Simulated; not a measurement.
# Barriers and T(E) in Si/CeO2/NiSi2, part 4 of 5

Wanted: barrier heights, local density of states and T(E) for Si/CeO2/NiSi2. The semiconductor is Si diamond(111), undoped, with its far face capped by hydrogen, and the metal is NiSi2 fluorite(111), with CeO2 fluorite(111) between them (whole trilayers). After relaxation the nearest pair at the metal is Si–O at 1.70 Å, along the normal. The common net has a side of 3.861 Å, which strains the semiconductor by -0.2 %, the layer between by +0.0 % and the metal by +0.6 %, against typed lattice constants near PBE's. The first steps treat the bulk crystals alone.

PBE DFT, plane waves, PAW files (the session's first sound run).

So far. Step 4 (Relaxation): The largest force component on a free atom ends at 0.0068 eV/Å. At one or more of this run's solves the program warned of density in the dipole ramp over its bound, where dipole, forces and levels can be off. Step 5 (The contact's transmission, atomic planes in the …): The semiconductor's channels close between -0.45 and +0.20 eV. In the worse lead the potential repeats within 32 meV, which the program flags as too much for a lead, so the lead is short or a field runs through it.

**6. T(E) from the semiconductor into the metal, atomic planes in the barrier 9, gap between the electrodes 12.09 Å**

Level of this step: PBE DFT, plane waves, PAW files; ballistic transmission by layer matching between semi-infinite leads.

System of this step: Si/CeO2/NiSi2. The cell holds 56 atoms: 37 Si, 6 O, 3 Ce, 9 Ni and 1 H. Its edges and angles: a = 3.861 Å, b = 3.861 Å, c = 96.696 Å, α = 90.0°, β = 90.0°, γ = 120.0°. Regions: left electrode, 20 atoms (20 Si); barrier, 9 atoms (6 O and 3 Ce); right electrode, 26 atoms (17 Si and 9 Ni). Vacuum lies along c.

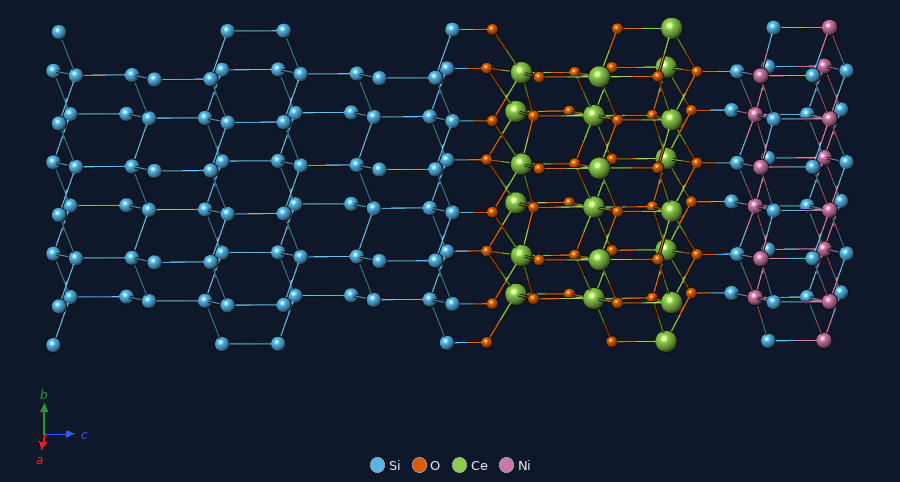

The cell of this step (silicon blue, oxygen orange, cerium green, nickel pink, hydrogen light grey). Drawn is a stretch of 33 Å of the 69 Å that the atoms span along c, seen along the normal of the bc plane, with neighbouring cells across it.

A thicker layer between them.

The input, input.yaml:

```yaml
crystal:
  lattice:
    - [3.861, 0.0, 0.0]
    - [-1.9305, 3.343724084, 0.0]
    - [0.0, 0.0, 96.6962159221]
  atoms:
    - { symbol: Si, position: [0.66666667, 0.33333333, 0.160295828] }
    - { symbol: Si, position: [0.0, 0.0, 0.1684869448] }
    - { symbol: Si, position: [0.0, 0.0, 0.1929783262] }
    - { symbol: Si, position: [0.33333333, 0.66666667, 0.2011694429] }
    - { symbol: Si, position: [0.33333333, 0.66666667, 0.2256608243] }
    - { symbol: Si, position: [0.66666667, 0.33333333, 0.2338519411] }
    - { symbol: Si, position: [0.66666667, 0.33333333, 0.2583433225] }
    - { symbol: Si, position: [0.0, 0.0, 0.2665344392] }
    - { symbol: Si, position: [0.0, 0.0, 0.2910258206] }
    - { symbol: Si, position: [0.33333333, 0.66666667, 0.2992169374] }
    - { symbol: Si, position: [0.33333333, 0.66666667, 0.3237083188] }
    - { symbol: Si, position: [0.66666667, 0.33333333, 0.3318994355] }
    - { symbol: Si, position: [0.66666667, 0.33333333, 0.3563908169] }
    - { symbol: Si, position: [0.0, 0.0, 0.3645819337] }
    - { symbol: Si, position: [0.0, 0.0, 0.3890733151] }
    - { symbol: Si, position: [0.33333333, 0.66666667, 0.3972644318] }
    - { symbol: Si, position: [0.33333333, 0.66666667, 0.4217558132] }
    - { symbol: Si, position: [0.66666667, 0.33333333, 0.42994693] }
    - { symbol: Si, position: [0.66666667, 0.33333333, 0.4544049261] }
    - { symbol: Si, position: [0.0, 0.0, 0.4626485595] }
    - { symbol: O, position: [0.0, 0.0, 0.4800849988] }
    - { symbol: Ce, position: [0.33333333, 0.66666667, 0.4935494905] }
    - { symbol: O, position: [0.66666667, 0.33333333, 0.499607256] }
    - { symbol: O, position: [0.33333333, 0.66666667, 0.5168445962] }
    - { symbol: Ce, position: [0.66666667, 0.33333333, 0.5259713963] }
    - { symbol: O, position: [0.0, 0.0, 0.5346048588] }
    - { symbol: O, position: [0.66666667, 0.33333333, 0.5514881005] }
    - { symbol: Ce, position: [0.0, 0.0, 0.5582633599] }
    - { symbol: O, position: [0.33333333, 0.66666667, 0.5700519471] }
    - { symbol: Si, position: [0.33333333, 0.66666667, 0.5876664549] }
    - { symbol: Ni, position: [0.66666667, 0.33333333, 0.5963160333] }
    - { symbol: Si, position: [0.0, 0.0, 0.6027486558] }
    - { symbol: Si, position: [0.66666667, 0.33333333, 0.6189638717] }
    - { symbol: Ni, position: [0.0, 0.0, 0.6271469576] }
    - { symbol: Si, position: [0.33333333, 0.66666667, 0.6353300435] }
    - { symbol: Si, position: [0.0, 0.0, 0.6515452594] }
    - { symbol: Ni, position: [0.33333333, 0.66666667, 0.6597283453] }
    - { symbol: Si, position: [0.66666667, 0.33333333, 0.6679114312] }
    - { symbol: Si, position: [0.33333333, 0.66666667, 0.6841266471] }
    - { symbol: Ni, position: [0.66666667, 0.33333333, 0.692309733] }
    - { symbol: Si, position: [0.0, 0.0, 0.7004928189] }
    - { symbol: Si, position: [0.66666667, 0.33333333, 0.7167080348] }
    - { symbol: Ni, position: [0.0, 0.0, 0.7248911207] }
    - { symbol: Si, position: [0.33333333, 0.66666667, 0.7330742066] }
    - { symbol: Si, position: [0.0, 0.0, 0.7492894225] }
    - { symbol: Ni, position: [0.33333333, 0.66666667, 0.7574725084] }
    - { symbol: Si, position: [0.66666667, 0.33333333, 0.7656555943] }
    - { symbol: Si, position: [0.33333333, 0.66666667, 0.7818708102] }
    - { symbol: Ni, position: [0.66666667, 0.33333333, 0.7900538961] }
    - { symbol: Si, position: [0.0, 0.0, 0.7982369819] }
    - { symbol: Si, position: [0.66666667, 0.33333333, 0.8144521979] }
    - { symbol: Ni, position: [0.0, 0.0, 0.8226352838] }
    - { symbol: Si, position: [0.33333333, 0.66666667, 0.8308183696] }
    - { symbol: Si, position: [0.0, 0.0, 0.8470335856] }
    - { symbol: Ni, position: [0.33333333, 0.66666667, 0.8552166714] }
    - { symbol: H, position: [0.66666667, 0.33333333, 0.1447833286] }
kpoints:
  mp_grid: { grid: [8, 8, 1] }
scf:
  occupations: { method: fermi_dirac, width: 0.1 }
  max_iter: 150
hamiltonian:
  xc: pbe
efield:
  axis: 3
  dipole_correction: true
output:
  transmission:
    kmesh: [12, 12]
    e_range: [-2.5, 2.5]
    de: 0.05
    leads: [[8, 10], [41, 44]]
  dos: { projected: true, e_range: [-6, 5], de: 0.05 }
  write_potential: true
  write_density: true
  volumetric_format: npy
```

The run is started by

```bash
$ dft run input.yaml --threads 8 --pin off --max-ram 24576MiB --backend cpu --events-out ev --progress --plain --runs-dir out
```

Numbers of over 12 decimals in the logs are rounded to 6 here.

Output:

```text
[...]
Crystal: 56 atoms, lattice volume = 1248.360 Å³
Basis set: ecut = 420 eV, 24563 PW (Γ)
Bands: 248, of which v1, the nominal top of the filled ones, is band 192 counted from 1 (191 counted from 0)
Symmetry: 6 space group operations
[...]
k-points: 10 of 64 (time reversal used)
[...]
SCF iter   1: F=—  HF=-99254.940277 eV  |F-HF|=—  |Δ(HF+E_count)|=         —  Δρ=3.67e-2  dr2=5.08e2  ethr=1.77e-3  p=-0.035 e·Å  D=-5.06e-3 V/Å  ΔV_dip=0.49 eV  dr2_dipole=1.83e2  V_vac-E_F(+/−)=4.08/3.59 eV  ⟨swp⟩=10.1  Hψ=13531  notcnv=0  defer=10
[...]
SCF iter  15: F=-99254.096387 eV  HF=-99254.096387 eV  |F-HF|=6.72e-8  |Δ(HF+E_count)|=   9.75e-8  Δρ=1.02e-6  dr2=7.12e-8  ethr=2.61e-11  p=0.011 e·Å  D=1.58e-3 V/Å  ΔV_dip=-0.15 eV  dr2_dipole=1.50e-8  V_vac-E_F(+/−)=4.08/4.23 eV  ⟨swp⟩=15.5  Hψ=7330  notcnv=0
SCF 1 converged in 15 iterations: F = -99254.096387 eV  dr2 = 7.12e-8
[...]
transmission: 152 of 1444 steps passed
transmission: 296 of 1444 steps passed
[...]
transmission: 1444 of 1444 steps passed
[...]
SCF converged after 15 iterations
Free energy (F): -99254.096387 eV
[...]
Internal energy: -99253.277398 eV  (E = F + TS)
E sigma→0 (E₀):  -99253.686892 eV
Entropy (-TS):   -0.818989 eV (-14.625 meV/atom)
Fermi energy:    5.854350 eV
Dipole field:    D = 0.001515 V/Å  (p = 0.010449 e·Å, saw-weighted, corrected)
Work function:   Φ+ = 4.0823 eV   Φ− = 4.2288 eV
[...]
--- Band table (eV; the first three rows and the last of 10) ---
  k-point 0: bands = [... 188 lower, 6.1972, 6.1972, 6.2064, 6.2720, 6.2720, 6.2980, 6.3106, 6.3245, ... 52 higher]
  k-point 1: bands = [... 188 lower, 6.1005, 6.1441, 6.1642, 6.1846, 6.2158, 6.2431, 6.2531, 6.2822, ... 52 higher]
  k-point 2: bands = [... 188 lower, 5.5956, 5.6887, 5.8367, 5.9174, 5.9794, 6.0279, 6.0522, 6.0925, ... 52 higher]
  k-point 9: bands = [... 188 lower, 4.3617, 4.9555, 5.1985, 5.5172, 5.9846, 6.0020, 6.0725, 6.0969, ... 52 higher]
--- Transmission ---
  basis      : 121 plane waves across, 76 finite elements along
  points     : 19, standing for a mesh of 12 x 12
[...]
channels       : 0.000000e0 a spin
[...]
slowest decay  : 0.0963 /Å at (0.4167, 0.0000)
[...]
channels       : 1.076389e0 a spin
[...]
slowest decay  : 0.0363 /Å at (0.3333, 0.1667)
  junction   : crystal 0 to crystal 1, 30.51 to 68.52 Å
    transmission   : 0.000000e0 a spin
[...]
```

Elapsed: 5.4 min, on 8 threads of Arm Neoverse V1, shared host; peak memory 11 GiB.

This step gave:

```yaml
free_energy: -99254.0964 eV
fermi_energy: 5.854 eV
step_of_the_lead_s_hamiltonian: 29.9 meV
work_function_upper_face: 4.082 eV
work_function_lower_face: 4.229 eV
dipole_moment: 0.01045 e·Å
dipole_field: 0.001515 V/Å
```

One spin. The transmission, zone mean by energy, zero at the Fermi level:

| energy (eV) | transmission, zone mean |
| --- | --- |
| -2.500 | 4.6e-4 |
| -2.000 | 3.4e-5 |
| -1.500 | 6.5e-6 |
| -1.000 | 1.1e-6 |
| -0.500 | 2.5e-8 |
| 0.000 | 0 |
| 0.400 | 0.0802 |
| 0.500 | 0.0325 |
| 0.600 | 0.185 |
| 1.000 | 6.4e-4 |
| 1.500 | 9.0e-5 |
| 2.000 | 2.5e-4 |
| 2.500 | 0.0201 |

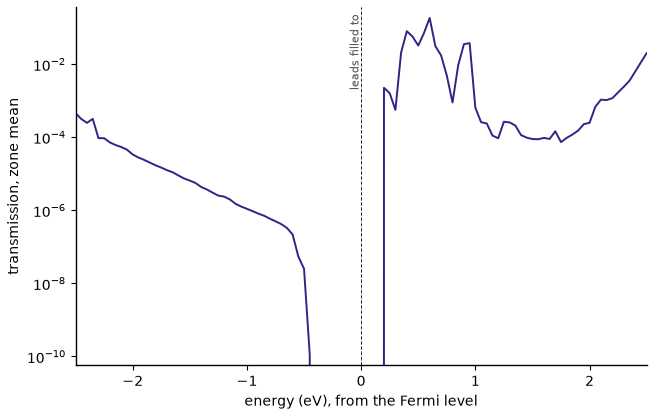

Transmission, zone mean, plotted against energy.

One spin. Open channels, zone mean against energy, zero at the Fermi level:

| energy (eV) | lower lead | upper lead |
| --- | --- | --- |
| -2.5000 | 1.72 | 1.67 |
| -2.2500 | 1.55 | 1.76 |
| -2.0000 | 1.47 | 1.80 |
| -1.7500 | 1.30 | 1.84 |
| -1.5000 | 0.854 | 1.59 |
| -1.2500 | 0.646 | 1.40 |
| -1.0000 | 0.312 | 1.02 |
| -0.7500 | 0.146 | 0.979 |
| -0.5000 | 0.0208 | 0.688 |
| -0.2500 | 0 | 0.785 |
| 0.0000 | 0 | 1.08 |
| 0.2500 | 0.0417 | 1.24 |
| 0.5000 | 0.292 | 1.58 |
| 0.7500 | 0.5 | 1.76 |
| 1.0000 | 0.833 | 2.01 |
| 1.2500 | 1.28 | 1.76 |
| 1.5000 | 1.57 | 1.38 |
| 1.7500 | 2.03 | 0.632 |
| 2.0000 | 2.28 | 1.28 |
| 2.2500 | 2.03 | 2.95 |
| 2.5000 | 1.83 | 2.83 |

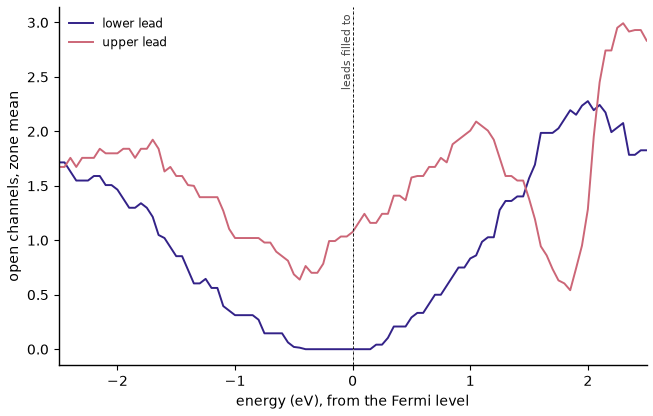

Open channels, zone mean against energy.

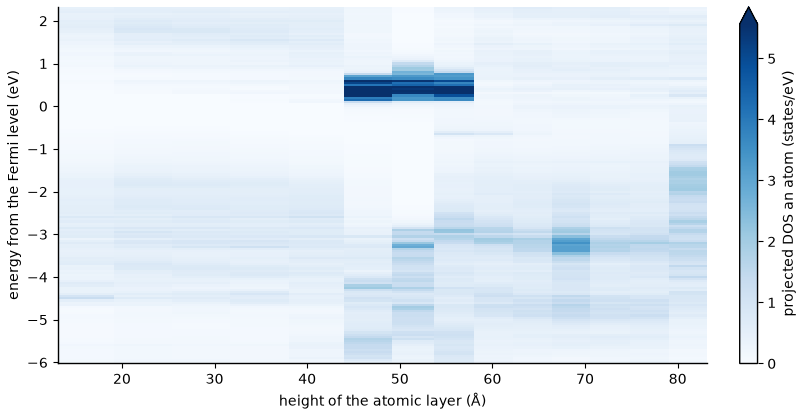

Projected DOS an atom over height of the atomic layer and energy from the Fermi level. Layers: H Si Si Si Si Si Si Si Si Si Si Si Si Si Si Si Si Si Si Si Si O Ce O O Ce O O Ce O Si Ni Si Si Ni Si Si Ni Si Si Ni Si Si Ni Si Si Ni Si Si Ni Si Si Ni Si Si Ni; projections on atoms miss part of the total, and the computed bands can run out at the top of the range; a column is the mean of 4 neighbouring layers, the last of those left over.

The semiconductor's channels close between -0.45 and +0.20 eV. In the worse lead the potential repeats within 30 meV, which the program flags as too much for a lead, so the lead is short or a field runs through it.

**7. T(E) from the semiconductor into the metal, atomic planes in the barrier 12, gap between the electrodes 15.44 Å**

System of this step: Si/CeO2/NiSi2. The cell holds 59 atoms: 37 Si, 8 O, 4 Ce, 9 Ni and 1 H. Its edges and angles: a = 3.861 Å, b = 3.861 Å, c = 100.046 Å, α = 90.0°, β = 90.0°, γ = 120.0°. Regions: left electrode, 20 atoms (20 Si); barrier, 12 atoms (8 O and 4 Ce); right electrode, 26 atoms (17 Si and 9 Ni). Vacuum lies along c.

A thicker layer between them.

The input, input.yaml:

```yaml
crystal:
  lattice:
    - [3.861, 0.0, 0.0]
    - [-1.9305, 3.343724084, 0.0]
    - [0.0, 0.0, 100.0461116936]
  atoms:
    - { symbol: Si, position: [0.66666667, 0.33333333, 0.1549285598] }
    - { symbol: Si, position: [0.0, 0.0, 0.1628454092] }
    - { symbol: Si, position: [0.0, 0.0, 0.186516733] }
    - { symbol: Si, position: [0.33333333, 0.66666667, 0.1944335823] }
    - { symbol: Si, position: [0.33333333, 0.66666667, 0.2181049061] }
    - { symbol: Si, position: [0.66666667, 0.33333333, 0.2260217554] }
    - { symbol: Si, position: [0.66666667, 0.33333333, 0.2496930792] }
    - { symbol: Si, position: [0.0, 0.0, 0.2576099286] }
    - { symbol: Si, position: [0.0, 0.0, 0.2812812524] }
    - { symbol: Si, position: [0.33333333, 0.66666667, 0.2891981017] }
    - { symbol: Si, position: [0.33333333, 0.66666667, 0.3128694255] }
    - { symbol: Si, position: [0.66666667, 0.33333333, 0.3207862748] }
    - { symbol: Si, position: [0.66666667, 0.33333333, 0.3444575986] }
    - { symbol: Si, position: [0.0, 0.0, 0.352374448] }
    - { symbol: Si, position: [0.0, 0.0, 0.3760457718] }
    - { symbol: Si, position: [0.33333333, 0.66666667, 0.3839626211] }
    - { symbol: Si, position: [0.33333333, 0.66666667, 0.4076339449] }
    - { symbol: Si, position: [0.66666667, 0.33333333, 0.4155507942] }
    - { symbol: Si, position: [0.66666667, 0.33333333, 0.4391898506] }
    - { symbol: Si, position: [0.0, 0.0, 0.4471574581] }
    - { symbol: O, position: [0.0, 0.0, 0.4640100642] }
    - { symbol: Ce, position: [0.33333333, 0.66666667, 0.4770237173] }
    - { symbol: O, position: [0.66666667, 0.33333333, 0.4828786475] }
    - { symbol: O, position: [0.33333333, 0.66666667, 0.499538821] }
    - { symbol: Ce, position: [0.66666667, 0.33333333, 0.5083600237] }
    - { symbol: O, position: [0.0, 0.0, 0.5167044074] }
    - { symbol: O, position: [0.66666667, 0.33333333, 0.5330223389] }
    - { symbol: Ce, position: [0.0, 0.0, 0.5418435416] }
    - { symbol: O, position: [0.33333333, 0.66666667, 0.5501879253] }
    - { symbol: O, position: [0.0, 0.0, 0.5665058567] }
    - { symbol: Ce, position: [0.33333333, 0.66666667, 0.5730542566] }
    - { symbol: O, position: [0.66666667, 0.33333333, 0.5844481205] }
    - { symbol: Si, position: [0.66666667, 0.33333333, 0.6014728325] }
    - { symbol: Ni, position: [0.0, 0.0, 0.6098327926] }
    - { symbol: Si, position: [0.33333333, 0.66666667, 0.6160500283] }
    - { symbol: Si, position: [0.0, 0.0, 0.6317223017] }
    - { symbol: Ni, position: [0.33333333, 0.66666667, 0.6396313891] }
    - { symbol: Si, position: [0.66666667, 0.33333333, 0.6475404765] }
    - { symbol: Si, position: [0.33333333, 0.66666667, 0.6632127499] }
    - { symbol: Ni, position: [0.66666667, 0.33333333, 0.6711218373] }
    - { symbol: Si, position: [0.0, 0.0, 0.6790309247] }
    - { symbol: Si, position: [0.66666667, 0.33333333, 0.6947031982] }
    - { symbol: Ni, position: [0.0, 0.0, 0.7026122855] }
    - { symbol: Si, position: [0.33333333, 0.66666667, 0.7105213729] }
    - { symbol: Si, position: [0.0, 0.0, 0.7261936464] }
    - { symbol: Ni, position: [0.33333333, 0.66666667, 0.7341027338] }
    - { symbol: Si, position: [0.66666667, 0.33333333, 0.7420118211] }
    - { symbol: Si, position: [0.33333333, 0.66666667, 0.7576840946] }
    - { symbol: Ni, position: [0.66666667, 0.33333333, 0.765593182] }
    - { symbol: Si, position: [0.0, 0.0, 0.7735022694] }
    - { symbol: Si, position: [0.66666667, 0.33333333, 0.7891745428] }
    - { symbol: Ni, position: [0.0, 0.0, 0.7970836302] }
    - { symbol: Si, position: [0.33333333, 0.66666667, 0.8049927176] }
    - { symbol: Si, position: [0.0, 0.0, 0.820664991] }
    - { symbol: Ni, position: [0.33333333, 0.66666667, 0.8285740784] }
    - { symbol: Si, position: [0.66666667, 0.33333333, 0.8364831658] }
    - { symbol: Si, position: [0.33333333, 0.66666667, 0.8521554392] }
    - { symbol: Ni, position: [0.66666667, 0.33333333, 0.8600645266] }
    - { symbol: H, position: [0.66666667, 0.33333333, 0.1399354734] }
kpoints:
  mp_grid: { grid: [8, 8, 1] }
scf:
  occupations: { method: fermi_dirac, width: 0.1 }
  max_iter: 150
hamiltonian:
  xc: pbe
efield:
  axis: 3
  dipole_correction: true
output:
  transmission:
    kmesh: [12, 12]
    e_range: [-2.5, 2.5]
    de: 0.05
    leads: [[8, 10], [44, 47]]
  dos: { projected: true, e_range: [-6, 5], de: 0.05 }
  write_potential: true
  write_density: true
  volumetric_format: npy
```

Output:

```text
[...]
Crystal: 59 atoms, lattice volume = 1291.607 Å³
Basis set: ecut = 420 eV, 25427 PW (Γ)
Bands: 263, of which v1, the nominal top of the filled ones, is band 204 counted from 1 (203 counted from 0)
Symmetry: 6 space group operations
[...]
k-points: 10 of 64 (time reversal used)
[...]
points     : 19, standing for a mesh of 12 x 12
[...]
channels       : 0.000000e0 a spin
[...]
slowest decay  : 0.0967 /Å at (0.4167, 0.0000)
[...]
channels       : 1.076389e0 a spin
[...]
slowest decay  : 0.0363 /Å at (0.3333, 0.1667)
  junction   : crystal 0 to crystal 1, 30.51 to 71.87 Å
    transmission   : 0.000000e0 a spin
[...]
[key lines of the parts left out:]
SCF converged after 15 iterations
Free energy (F): -106969.911563 eV
Fermi energy:    6.033935 eV
Dipole field:    D = 0.001481 V/Å  (p = 0.010568 e·Å, saw-weighted, corrected)
Work function:   Φ+ = 4.0817 eV   Φ− = 4.2298 eV
```

The job ended after 6.3 min (8 threads; peak memory 12 GiB; 46 min of CPU time).

The semiconductor's channels close between -0.45 and +0.20 eV. In the worse lead the potential repeats within 29 meV, which the program flags as too much for a lead, so the lead is short or a field runs through it.

**8. The series together**

Times are for 8 threads of Arm Neoverse V1, shared host. The series side by side:

| no. | gap between the electrodes (Å) | step of the lead's Hamiltonian (meV) | time | memory (GiB) |
| --- | --- | --- | --- | --- |
| 1 | 8.74 | 32.1 | 4.2 min | 10 |
| 2 | 12.09 | 29.9 | 5.4 min | 11 |
| 3 | 15.44 | 29.3 | 6.3 min | 12 |

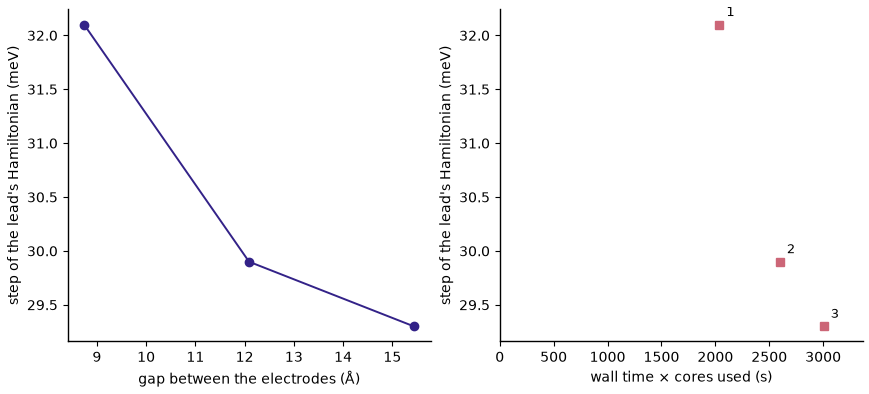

The series as plots; the last panel sets the first result against cost, with the runs numbered as in the table.

The runs together. The transmission, zone mean by energy, zero at the Fermi level:

| energy (eV) | 8.74 | 12.09 | 15.44 |
| --- | --- | --- | --- |
| -2.5000 | 0.00146 | 4.6e-4 | 0.0770 |
| -2.2500 | 9.7e-4 | 9.4e-5 | 0.00374 |
| -2.0000 | 6.4e-4 | 3.4e-5 | 6.1e-5 |
| -1.7500 | 4.9e-4 | 1.5e-5 | 3.5e-6 |
| -1.5000 | 2.9e-4 | 6.5e-6 | 5.1e-7 |
| -1.2500 | 1.5e-4 | 2.5e-6 | 7.0e-8 |
| -1.0000 | 6.6e-5 | 1.1e-6 | 2.0e-8 |
| -0.7500 | 3.0e-5 | 5.0e-7 | 9.1e-9 |
| -0.5000 | 1.7e-6 | 2.5e-8 | 7.0e-10 |
| -0.2500 | 0 | 0 | 0 |
| 0.0000 | 0 | 0 | 0 |
| 0.2500 | 0.00898 | 0.00161 | 3.7e-4 |
| 0.4000 | 0.0132 | 0.0802 | 0.0717 |
| 0.4500 | 0.0989 | 0.0571 | 0.0314 |
| 0.5000 | 0.0506 | 0.0325 | 0.0241 |
| 0.5500 | 0.127 | 0.0712 | 0.0967 |
| 0.6000 | 0.138 | 0.185 | 0.0638 |
| 0.7000 | 0.0252 | 0.0175 | 0.0737 |
| 0.7500 | 0.140 | 0.00491 | 0.00199 |
| 1.0000 | 0.00585 | 6.4e-4 | 0.00347 |
| 1.2500 | 0.00896 | 2.7e-4 | 2.8e-5 |
| 1.5000 | 0.0110 | 9.0e-5 | 4.7e-6 |
| 1.7500 | 0.0562 | 7.4e-5 | 4.6e-6 |
| 1.8000 | 0.0635 | 9.7e-5 | 3.7e-6 |
| 2.0000 | 0.0341 | 2.5e-4 | 6.4e-6 |
| 2.1500 | 0.222 | 0.00105 | 2.8e-5 |
| 2.2500 | 0.181 | 0.00170 | 3.2e-5 |
| 2.5000 | 0.251 | 0.0201 | 1.3e-4 |

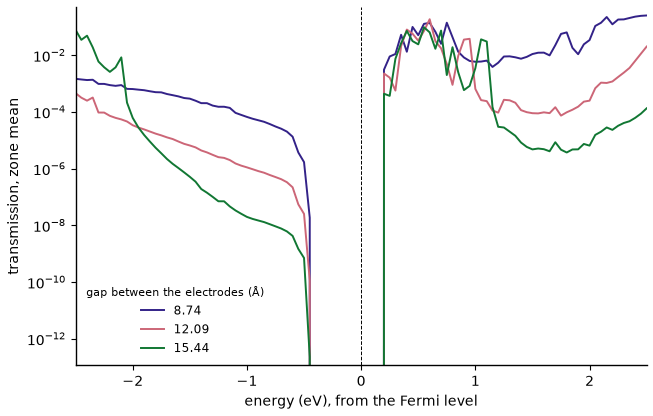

Transmission, zone mean against energy.

(Part 4 of 5 ends here.)

[Logs are printed without paths, hosts, clocks, repeated set-up lines and the standing remarks that a program may print on its own settings, such as how far it seeks lower states.]

[Hosts, paths, dates, database ids (printed as entryN), source tags and the programs' standing remarks are cut or masked in the printed files.]
